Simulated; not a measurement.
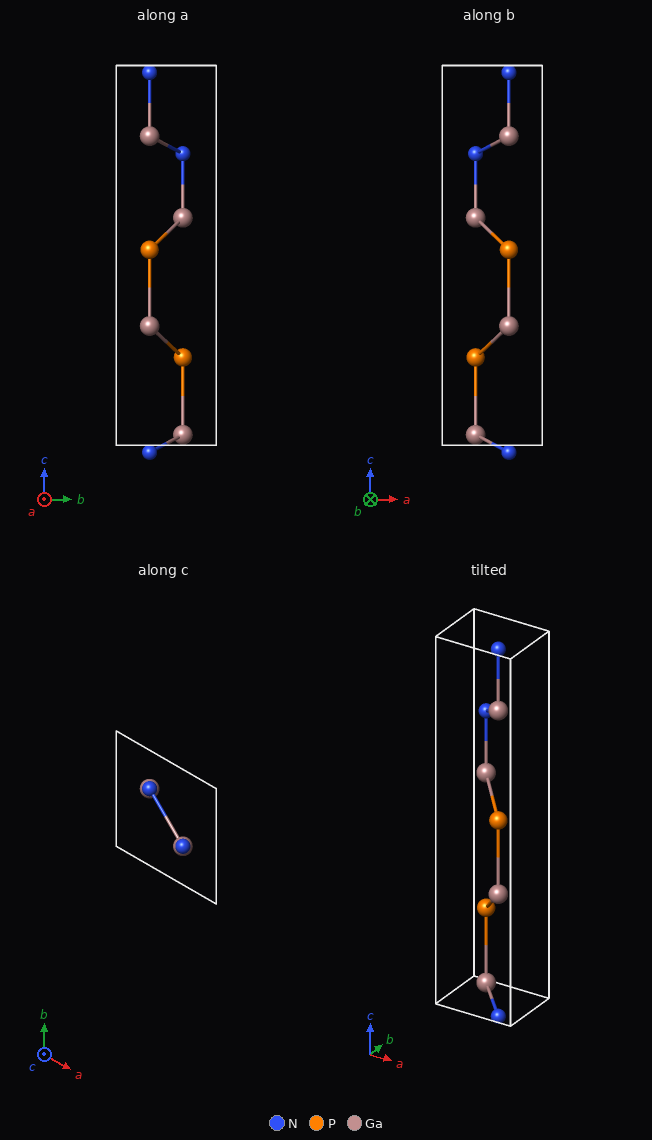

The image is a ball-and-stick drawing of a crystal, viewed along the a axis, along the b axis, along the c axis and slightly off an axis. Atoms at the boundary of the conventional unit cell (the box) are drawn once for each face, edge or corner they touch.

Lattice parameters: a = 3.5208 Å, b = 3.5208 Å, c = 11.5971 Å, α = 90.000°, β = 90.000°, γ = 120.000°.

Set out the cell and atoms as a CIF in P1 with every atom of the cell, with free fractional coordinates to two decimals.

```cif
data_structure
_symmetry_space_group_name_H-M 'P 1'
_symmetry_Int_Tables_number 1
_cell_length_a 3.5208
_cell_length_b 3.5208
_cell_length_c 11.5971
_cell_angle_alpha 90.000
_cell_angle_beta 90.000
_cell_angle_gamma 120.000
_cell_volume 124.50
loop_
_atom_site_label
_atom_site_type_symbol
_atom_site_fract_x
_atom_site_fract_y
_atom_site_fract_z
_atom_site_occupancy
N1 N 0.6667 0.3333 0.98 1
P1 P 0.6667 0.3333 0.51 1
N2 N 0.3333 0.6667 0.77 1
P2 P 0.3333 0.6667 0.23 1
Ga1 Ga 0.6667 0.3333 0.81 1
Ga2 Ga 0.6667 0.3333 0.31 1
Ga3 Ga 0.3333 0.6667 0.60 1
Ga4 Ga 0.3333 0.6667 0.03 1
```

The model was built from a structure type filled with these elements by a generator (whether the compound takes this form wasn't checked). Earlier steps of the study, as a rule a relaxation of our own, may have changed the cell and positions, so they can lie some per cent off the listed ones. The program was used for an electronic-structure calculation on it.
